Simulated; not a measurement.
Ir wire along [110], 8 atoms a period: electronic bands.

Level of theory: DFT PBE, plane waves, PAW; bands of a perfect wire; PAW set soft_1. Settings: cutoff 420 eV, 1×1×31 k-mesh, smearing width 0.05 eV, PAW set soft 1. The program's warnings: xc potential rough in thin density. Spin-orbit coupling is left out.

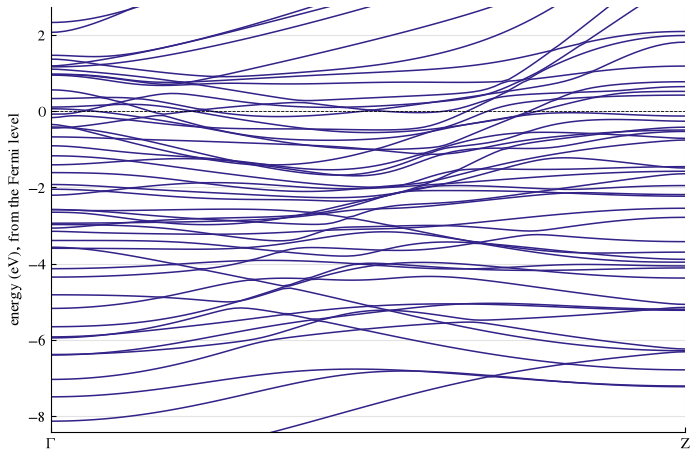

Electronic bands along the path.

What are the main numbers here, and why do they look so?

Of the bands kept, 5 cross the Fermi level on this path. An even count of 136 valence electrons could fill 68 bands, but bands overlap in energy here, so the system is a metal.

The run (SCF, bands and DOS, PBE, Ir, 8 atoms, k-mesh 1×1×31, cutoff 420 eV) took 32 s on 4 threads of Arm Neoverse V1, shared host.

[Hosts, paths, dates, database ids (printed as entryN), source tags and the programs' standing remarks are cut or masked in the printed files.]
